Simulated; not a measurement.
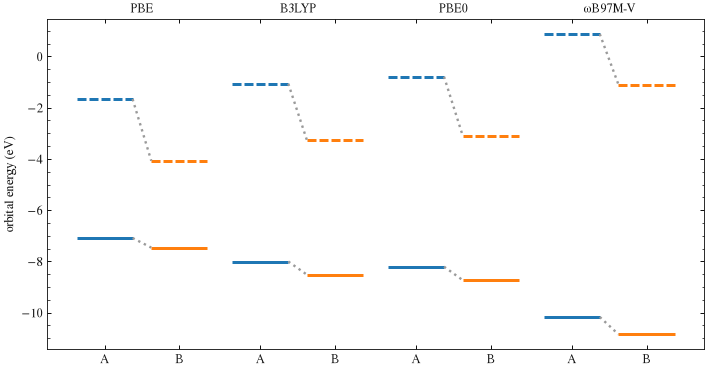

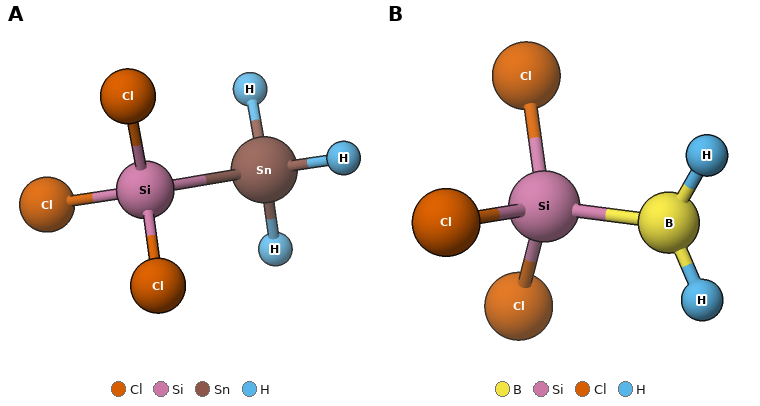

One change: A, SnSiH₃Cl₃ (SMILES Cl[Si](Cl)(Cl)[SnH3]), becomes B, BSiH₂Cl₃ (SMILES B[Si](Cl)(Cl)Cl). SnH₃ on Si is replaced by BH₂. HOMO (solid) and LUMO (dashed) computed in def2-TZVPP at PBE0-D4/def2-TZVP geometries, both minima by their frequencies, gas phase. Empty levels above zero depend strongly on the basis.

What does the change do to HOMO and LUMO?

PBE: the HOMO falls by 0.38 eV, the LUMO falls by 2.41 eV, and the separation goes from 5.42 to 3.39 eV. B3LYP: the HOMO falls by 0.52 eV, the LUMO falls by 2.21 eV, and the separation goes from 6.94 to 5.24 eV. PBE0: the HOMO falls by 0.53 eV, the LUMO falls by 2.31 eV, and the separation goes from 7.42 to 5.64 eV. ωB97M-V: the HOMO falls by 0.68 eV, the LUMO falls by 1.97 eV, and the separation goes from 11.05 to 9.75 eV.

Do the functionals agree on the effect?

They agree on the direction for both levels; the HOMO shift lies between −0.68 and −0.38 eV and the LUMO shift between −2.41 and −1.97 eV, while the separations themselves differ by up to 6.4 eV between functionals.

Caveats: core potentials past krypton; spin-orbit coupling is left out, and with Sn it can shift these values.
